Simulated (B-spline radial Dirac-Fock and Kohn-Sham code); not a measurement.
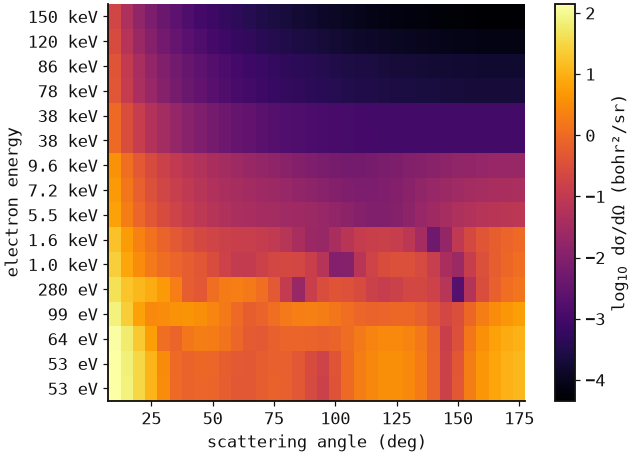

A map of the differential cross section for elastic electron scattering over angle and energy (one row an energy, not to scale). System: neutral actinium. Level of theory: Dirac partial waves in the static Dirac–Fock field with Furness–McCarthy exchange, no polarisation or absorption; calculated with a B-spline radial atomic code.

Q: At which energies and angles does the cross section have minima?

A: The deepest dip lies at 276 eV and 150° (0.0019 bohr²/sr). Marked minima (at least 40 % below the values at larger angles) show at 53 eV (40°, 60°, 95° and 145°); 53 eV (40°, 65°, 95° and 145°); 64 eV (35°, 70°, 95° and 145°); 99 eV (25°, 65°, 115° and 145°); 280 eV (45°, 85°, 120° and 150°), and at further energies up to 9.6 keV; above that any minima are shallower. At 90° the cross section goes from 0.25 bohr²/sr at 53 eV to 1.6 × 10⁻⁴ at 150 keV. The model is rough under about 200 eV.
